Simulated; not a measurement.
## Nudged elastic band, with input and output: BH2Cl2F

The run: nudged elastic band of BH2Cl2F. Method and program: RKS PBE/def2-SVP.

It belongs to a series of runs on one base structure; here: band between the two ends. Figures and captions count atoms from 1; the log counts them from 0 in places.

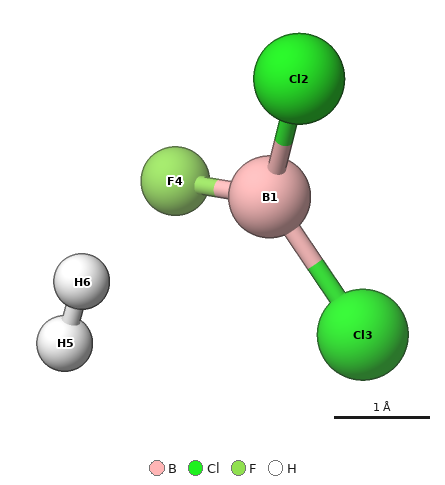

**Figure 1.** The structure as given in the input (ball-and-stick view, seen at a tilt; atoms are numbered from 1 in the order of the input). Bond lengths as drawn: B–Cl 1.75 to 1.76 Å, B–F 1.32 Å and H–H 0.77 Å.

**The input**
```yaml
crystal:
  periodic: [false, false, false]
  atoms:
    - { symbol: B, position_ang: [0.007554, 0.562157, 0.081671] }
    - { symbol: Cl, position_ang: [-0.032818, 0.939797, 1.7957] }
    - { symbol: Cl, position_ang: [1.50505, 0.611209, -0.831024] }
    - { symbol: F, position_ang: [-1.117718, 0.241039, -0.537339] }
    - { symbol: H, position_ang: [0.412399, -2.638524, 0.629008] }
    - { symbol: H, position_ang: [0.285735, -2.32238, 1.318285] }
basis:
  gaussian: { orbitals: def2-SVP }
hamiltonian:
  xc: pbe
neb:
  order_check: false
  images: 7
  f_tol: 0.05
  max_iterations: 60
  final_atoms:
    - { symbol: B, position_ang: [0.1191842, -0.35738941, -0.61169621] }
    - { symbol: Cl, position_ang: [0.05790177, -0.11550081, 2.60848333] }
    - { symbol: Cl, position_ang: [1.5305287, 0.61832924, -0.98664165] }
    - { symbol: F, position_ang: [-1.08477231, 0.17613198, -0.74121439] }
    - { symbol: H, position_ang: [0.23747322, -1.52770799, -0.32158736] }
    - { symbol: H, position_ang: [0.19988641, -1.40056501, 2.50895728] }
  initial_path:
    images:
      - { positions_ang: [[0.007554, 0.562157, 0.081671], [-0.032818, 0.939797, 1.7957], [1.50505, 0.611209, -0.831024], [-1.117718, 0.241039, -0.537339], [0.412399, -2.638524, 0.629008], [0.285735, -2.32238, 1.318285]] }
      - { positions_ang: [[0.00442405, 0.42589942, 0.06656819], [-0.02757198, 0.68184613, 1.90391321], [1.53092488, 0.47990104, -0.84863202], [-1.12476115, 0.18914158, -0.56357741], [0.39099915, -2.32354058, 0.57767127], [0.28618704, -2.05994958, 1.32035777]] }
      - { positions_ang: [[0.0012941, 0.28964183, 0.05146538], [-0.02232595, 0.42389526, 2.01212642], [1.55679976, 0.34859307, -0.86624005], [-1.13180429, 0.13724416, -0.58981583], [0.36959931, -2.00855717, 0.52633453], [0.28663907, -1.79751916, 1.32243054]] }
      - { positions_ang: [[-0.00183585, 0.15338425, 0.03636257], [-0.01707993, 0.16594439, 2.12033964], [1.58267465, 0.21728511, -0.88384807], [-1.13884744, 0.08534674, -0.61605424], [0.34819946, -1.69357375, 0.4749978], [0.28709111, -1.53508874, 1.32450331]] }
      - { positions_ang: [[-0.0049658, 0.01712666, 0.02125976], [-0.0118339, -0.09200648, 2.22855285], [1.60854953, 0.08597714, -0.9014561], [-1.14589059, 0.03344932, -0.64229265], [0.32679961, -1.37859034, 0.42366106], [0.28754315, -1.27265831, 1.32657608]] }
      - { positions_ang: [[0.0260717, -0.07650235, -0.13697923], [0.00560002, -0.09788006, 2.32353547], [1.58904432, 0.21906517, -0.92275249], [-1.13061102, 0.06911998, -0.66702309], [0.30446801, -1.41586975, 0.23734896], [0.26562896, -1.30463499, 1.62217138]] }
      - { positions_ang: [[0.0571092, -0.17013137, -0.29521823], [0.02303393, -0.10375364, 2.41851809], [1.56953912, 0.35215319, -0.94404887], [-1.11533145, 0.10479065, -0.69175352], [0.28213641, -1.45314916, 0.05103685], [0.24371478, -1.33661166, 1.91776668]] }
      - { positions_ang: [[0.0881467, -0.26376039, -0.45345722], [0.04046785, -0.10962723, 2.51350071], [1.55003391, 0.48524122, -0.96534526], [-1.10005188, 0.14046131, -0.71648396], [0.25980482, -1.49042858, -0.13527525], [0.2218006, -1.36858834, 2.21336198]] }
      - { positions_ang: [[0.1191842, -0.35738941, -0.61169621], [0.05790177, -0.11550081, 2.60848333], [1.5305287, 0.61832924, -0.98664165], [-1.08477231, 0.17613198, -0.74121439], [0.23747322, -1.52770799, -0.32158736], [0.19988641, -1.40056501, 2.50895728]] }
```

Launch command:
```bash
dft run input.yaml --threads 1 --pin off --max-ram 2048MiB --backend cpu --events-out ev --progress --plain --runs-dir out
```

**Output**
```
Engine: dft, aarch64-unknown-linux-gnu
Functional definition: PBE
  parameter kappa = 0.804
  parameter beta = 0.06672455060314922
  exchange = pbe_x(kappa = kappa, mu = beta*pi^2/3)
  correlation = pbe_c(beta = beta)
808 factors; their error is unknown
mean field evaluation 1: about -28448.3435 eV, gradient 2.7e1 eV
mean field evaluation 2: about -28445.1973 eV, gradient 5.3e1 eV
mean field evaluation 4: about -28449.6818 eV, gradient 1.3e0 eV
mean field evaluation 8: about -28449.6876 eV, gradient 1.8e-2 eV
mean field evaluation 16: about -28449.6460 eV, gradient 3.5e-5 eV
mean field -28449.64598557 eV, -1045.5052061072 hartree, gradient 3.5e-5 eV, S^2 0.000000; 0 other end points of the search recorded, 0 dependent functions left out
the calculation of the forces begins
reference -28449.64601339 eV, -1045.5052071293 hartree; 25, 25 occupied and 49, 49 virtual orbitals, 808 factors
808 factors; their error is unknown
mean field -28448.99366798 eV, -1045.4812338776 hartree, gradient 7.3e-5 eV, S^2 0.000000; 0 other end points of the search recorded, 0 dependent functions left out
[... from here on the field's lines of each further geometry are left out, up to the last ...]
NEB iter   1: max|band force component| = 4.677e0 eV/Å  barrier→ = 2.7669 eV  barrier← = 2.1146 eV  Δτ_max = 0.2000 Å  (219 SCF iters)
NEB iter   2: max|band force component| = 2.095e0 eV/Å  barrier→ = 1.6513 eV  barrier← = 0.9990 eV  Δτ_max = 0.2000 Å  (211 SCF iters)
NEB iter   3: max|band force component| = 3.056e0 eV/Å  barrier→ = 1.4004 eV  barrier← = 0.7480 eV  Δτ_max = 0.1031 Å  (215 SCF iters)
NEB iter   4: max|band force component| = 1.988e0 eV/Å  barrier→ = 1.3075 eV  barrier← = 0.6552 eV  Δτ_max = 0.1031 Å  (204 SCF iters)
NEB iter   5: max|band force component| = 2.379e0 eV/Å  barrier→ = 1.2021 eV  barrier← = 0.5498 eV  Δτ_max = 0.0506 Å  (192 SCF iters)
NEB iter   6: max|band force component| = 1.244e0 eV/Å  barrier→ = 1.1996 eV  barrier← = 0.5473 eV  Δτ_max = 0.0510 Å  (186 SCF iters)
NEB iter   7: max|band force component| = 2.035e0 eV/Å  barrier→ = 1.1700 eV  barrier← = 0.5177 eV  Δτ_max = 0.0252 Å  (188 SCF iters)
NEB iter   8: max|band force component| = 9.042e-1 eV/Å  barrier→ = 1.1784 eV  barrier← = 0.5261 eV  Δτ_max = 0.0250 Å  (189 SCF iters)
NEB iter   9: max|band force component| = 6.464e-1 eV/Å  barrier→ = 1.2099 eV  barrier← = 0.5576 eV  CI = image 4  Δτ_max = 0.0505 Å  (184 SCF iters)
NEB iter  10: max|band force component| = 4.575e-1 eV/Å  barrier→ = 1.2844 eV  barrier← = 0.6321 eV  CI = image 4  Δτ_max = 0.1001 Å  (183 SCF iters)
NEB iter  11: max|band force component| = 2.596e0 eV/Å  barrier→ = 1.3405 eV  barrier← = 0.6882 eV  CI = image 4  Δτ_max = 0.0508 Å  (190 SCF iters)
NEB iter  12: max|band force component| = 9.092e-1 eV/Å  barrier→ = 1.3392 eV  barrier← = 0.6869 eV  CI = image 4  Δτ_max = 0.0993 Å  (187 SCF iters)
NEB iter  13: max|band force component| = 1.774e0 eV/Å  barrier→ = 1.3366 eV  barrier← = 0.6843 eV  CI = image 4  Δτ_max = 0.0511 Å  (196 SCF iters)
NEB iter  14: max|band force component| = 6.320e-1 eV/Å  barrier→ = 1.3359 eV  barrier← = 0.6836 eV  CI = image 4  Δτ_max = 0.1011 Å  (188 SCF iters)
NEB iter  15: max|band force component| = 4.651e0 eV/Å  barrier→ = 1.3358 eV  barrier← = 0.6835 eV  CI = image 4  Δτ_max = 0.0502 Å  (197 SCF iters)
NEB iter  16: max|band force component| = 7.889e-1 eV/Å  barrier→ = 1.3357 eV  barrier← = 0.6834 eV  CI = image 4  Δτ_max = 0.0981 Å  (162 SCF iters)
NEB iter  17: max|band force component| = 2.328e0 eV/Å  barrier→ = 1.3357 eV  barrier← = 0.6834 eV  CI = image 4  Δτ_max = 0.0503 Å  (177 SCF iters)
NEB iter  18: max|band force component| = 1.949e0 eV/Å  barrier→ = 1.3357 eV  barrier← = 0.6834 eV  CI = image 4  Δτ_max = 0.0993 Å  (173 SCF iters)
NEB iter  19: max|band force component| = 4.517e0 eV/Å  barrier→ = 1.3357 eV  barrier← = 0.6834 eV  CI = image 4  Δτ_max = 0.0509 Å  (172 SCF iters)
NEB iter  20: max|band force component| = 1.673e0 eV/Å  barrier→ = 1.3357 eV  barrier← = 0.6834 eV  CI = image 4  Δτ_max = 0.1018 Å  (160 SCF iters)
NEB iter  21: max|band force component| = 8.346e-1 eV/Å  barrier→ = 1.3357 eV  barrier← = 0.6834 eV  CI = image 4  Δτ_max = 0.1029 Å  (177 SCF iters)
NEB iter  22: max|band force component| = 1.791e0 eV/Å  barrier→ = 1.3357 eV  barrier← = 0.6834 eV  CI = image 4  Δτ_max = 0.0505 Å  (172 SCF iters)
NEB iter  23: max|band force component| = 2.381e-1 eV/Å  barrier→ = 1.3357 eV  barrier← = 0.6834 eV  CI = image 4  Δτ_max = 0.0844 Å  (168 SCF iters)
NEB iter  24: max|band force component| = 1.008e0 eV/Å  barrier→ = 1.3357 eV  barrier← = 0.6834 eV  CI = image 4  Δτ_max = 0.0432 Å  (155 SCF iters)
NEB iter  25: max|band force component| = 2.715e-1 eV/Å  barrier→ = 1.3357 eV  barrier← = 0.6834 eV  CI = image 4  Δτ_max = 0.0568 Å  (151 SCF iters)
NEB iter  26: max|band force component| = 1.410e-1 eV/Å  barrier→ = 1.3357 eV  barrier← = 0.6834 eV  CI = image 4  Δτ_max = 0.0856 Å  (156 SCF iters)
NEB iter  27: max|band force component| = 4.197e-1 eV/Å  barrier→ = 1.3357 eV  barrier← = 0.6834 eV  CI = image 4  Δτ_max = 0.0428 Å  (152 SCF iters)
NEB iter  28: max|band force component| = 3.988e-1 eV/Å  barrier→ = 1.3357 eV  barrier← = 0.6834 eV  CI = image 4  Δτ_max = 0.0213 Å  (133 SCF iters)
NEB iter  29: max|band force component| = 1.523e-1 eV/Å  barrier→ = 1.3357 eV  barrier← = 0.6834 eV  CI = image 4  Δτ_max = 0.0217 Å  (136 SCF iters)
the calculation of the forces begins
reference -28448.97726798 eV, -1045.4806311888 hartree; 25, 25 occupied and 49, 49 virtual orbitals, 808 factors
808 factors; their error is unknown
mean field evaluation 1536: about -28448.3525 eV, gradient 4.6e-2 eV
mean field -28448.31027559 eV, -1045.4561196708 hartree, gradient 1.5e-5 eV, S^2 0.000000; 1 other end points of the search recorded, 0 dependent functions left out
the calculation of the forces begins
reference -28448.31030031 eV, -1045.4561205792 hartree; 25, 25 occupied and 49, 49 virtual orbitals, 808 factors
NEB iter  30: max|band force component| = 3.423e-2 eV/Å  barrier→ = 1.3357 eV  barrier← = 0.6834 eV  CI = image 4  Δτ_max = 0.0000 Å  (316 SCF iters)
```

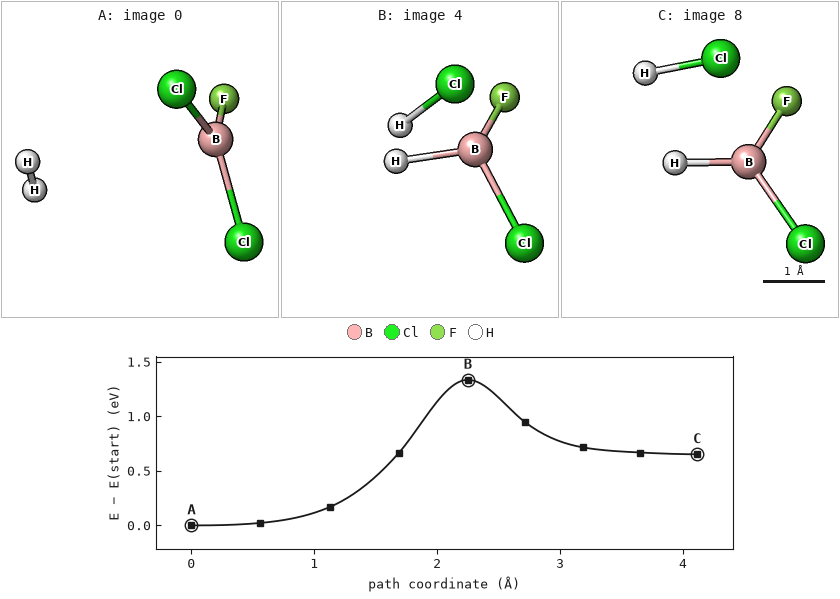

**Figure 2.** Images of the last band (counted from 0; ball-and-stick, seen at a tilt) above the energy along the path; the line is a cubic interpolation that uses the forces. The highest image is number 4, 1.336 eV above the start and 0.683 eV above the end (the climbing image); the end lies 0.652 eV above the start. The path is 4.11 Å long. The band converged in 30 iterations.

```
Total energy: -28448.31030031 eV, -1045.4561205792 hartree
Atom 0 at     0.107814    -0.304237     0.026884 Å, force     0.000049     0.000016    -0.000003 eV/Å
Atom 1 at     0.080251     0.149075     2.104772 Å, force     0.000004    -0.000009    -0.000016 eV/Å
Atom 2 at     1.584686     0.309528    -0.736647 Å, force     0.000000     0.000008    -0.000000 eV/Å
Atom 3 at    -1.098949    -0.010004    -0.464657 Å, force    -0.000018    -0.000017     0.000009 eV/Å
Atom 4 at     0.225154    -1.599738     0.272249 Å, force    -0.000016    -0.000003    -0.000004 eV/Å
Atom 5 at     0.161247    -1.151327     1.253701 Å, force    -0.000019     0.000005     0.000013 eV/Å
Dipole moment:     0.040104    -0.325329     0.121026 e Å
this run last wrote the band of iteration 30 to [file]
```

**The last band as extended XYZ (Å, eV, eV/Å)**
```
6
Properties=species:S:1:pos:R:3:forces:R:3 image=0 energy=-28449.64599
B     0.0076    0.5622    0.0817    0.0100  -0.0018  -0.0013
Cl   -0.0328    0.9398    1.7957   -0.0075  -0.0062  -0.0215
Cl    1.5050    0.6112   -0.8310   -0.0237  -0.0021   0.0078
F    -1.1177    0.2410   -0.5373    0.0208   0.0088   0.0153
H     0.4124   -2.6385    0.6290   -0.0013   0.0063   0.0165
H     0.2857   -2.3224    1.3183    0.0018  -0.0050  -0.0168
6
Properties=species:S:1:pos:R:3:forces:R:3 image=1 energy=-28449.62320
B     0.0272    0.4073    0.1404    0.0003   0.0128  -0.0012
Cl   -0.0305    0.8524    1.8386   -0.0040   0.0414  -0.0107
Cl    1.5251    0.4583   -0.7707   -0.0038   0.0322  -0.0070
F    -1.0890    0.0431   -0.4703   -0.0024   0.0345  -0.0066
H     0.3521   -2.3192    0.5019    0.0059  -0.0586   0.0114
H     0.2752   -2.0487    1.2164    0.0041  -0.0623   0.0141
6
Properties=species:S:1:pos:R:3:forces:R:3 image=2 energy=-28449.47823
B     0.0484    0.2214    0.1926   -0.0243   0.2385  -0.0080
Cl   -0.0133    0.6508    1.9055   -0.0203   0.1783  -0.0524
Cl    1.5420    0.3424   -0.7271   -0.0092   0.0559   0.0069
F    -1.0777   -0.0675   -0.4432    0.0063   0.0551   0.0200
H     0.3152   -2.0157    0.4077    0.0203  -0.2401   0.0244
H     0.2456   -1.7380    1.1208    0.0272  -0.2877   0.0089
6
Properties=species:S:1:pos:R:3:forces:R:3 image=3 energy=-28448.98300
B     0.0798   -0.0464    0.2059   -0.0692   0.6741   0.4558
Cl    0.0249    0.4094    1.9894   -0.0642   0.5460  -0.2456
Cl    1.5577    0.2900   -0.7210   -0.0391  -0.0679   0.0612
F    -1.0821   -0.0912   -0.4492    0.0518  -0.0574   0.0903
H     0.2753   -1.7411    0.3468    0.0437  -0.3496   0.1078
H     0.2045   -1.4273    1.0844    0.0769  -0.7454  -0.4695
6
Properties=species:S:1:pos:R:3:forces:R:3 image=4 energy=-28448.31028
B     0.1078   -0.3042    0.0269    0.0000   0.0000   0.0000
Cl    0.0803    0.1491    2.1048    0.0000   0.0000   0.0000
Cl    1.5847    0.3095   -0.7366    0.0000   0.0000   0.0000
F    -1.0989   -0.0100   -0.4647    0.0000   0.0000   0.0000
H     0.2252   -1.5997    0.2722    0.0000   0.0000   0.0000
H     0.1612   -1.1513    1.2537    0.0000   0.0000   0.0000
6
Properties=species:S:1:pos:R:3:forces:R:3 image=5 energy=-28448.69967
B     0.1133   -0.4119   -0.2171    0.0203  -0.2329  -0.4778
Cl    0.0990    0.0115    2.2922    0.0071  -0.1500   0.3222
Cl    1.5747    0.3914   -0.7641   -0.0052   0.0915  -0.0850
F    -1.0923    0.0671   -0.4851    0.0187   0.0799  -0.0888
H     0.2074   -1.5931    0.1263   -0.0275   0.0016  -0.2028
H     0.1581   -1.0717    1.5041   -0.0134   0.2099   0.5323
6
Properties=species:S:1:pos:R:3:forces:R:3 image=6 energy=-28448.92960
B     0.1190   -0.4178   -0.4028    0.0310  -0.0184  -0.0961
Cl    0.0825   -0.0850    2.5531   -0.0034  -0.0291   0.0985
Cl    1.5598    0.4746   -0.8463   -0.0082   0.0098  -0.0431
F    -1.0770    0.1136   -0.5855   -0.0158   0.0242  -0.0485
H     0.2103   -1.5723   -0.0255   -0.0031   0.0036  -0.0488
H     0.1657   -1.1198    1.7633   -0.0005   0.0098   0.1382
6
Properties=species:S:1:pos:R:3:forces:R:3 image=7 energy=-28448.97724
B     0.1245   -0.3940   -0.5271   -0.0097   0.0272   0.0085
Cl    0.0640   -0.0889    2.6527    0.0004  -0.0080   0.0042
Cl    1.5436    0.5546   -0.9241    0.0225   0.0277  -0.0347
F    -1.0768    0.1473   -0.6400   -0.0065   0.0073  -0.0346
H     0.2357   -1.5612   -0.2192   -0.0084  -0.0339   0.0064
H     0.1692   -1.2644    2.1139    0.0017  -0.0204   0.0503
6
Properties=species:S:1:pos:R:3:forces:R:3 image=8 energy=-28448.99367
B     0.1192   -0.3574   -0.6117   -0.0020  -0.0214  -0.0006
Cl    0.0579   -0.1155    2.6085   -0.0034   0.0142  -0.0029
Cl    1.5305    0.6183   -0.9866    0.0148   0.0153  -0.0031
F    -1.0848    0.1761   -0.7412   -0.0113   0.0110   0.0021
H     0.2375   -1.5277   -0.3216   -0.0010  -0.0046   0.0030
H     0.1999   -1.4006    2.5090    0.0029  -0.0145   0.0015
```

**Key numbers**

| quantity | value |
| --- | --- |
| outcome | converged |
| highest image above the start | 1.336 eV |
| highest image above the end | 0.683 eV |
| hardware | 1 thread of Arm Neoverse V2, 24 GiB of memory available, shared host |
| wall time | 5.5 min |
| peak memory | 0.13 GiB |

Whether the highest image is a saddle point, and of what order, was not checked.
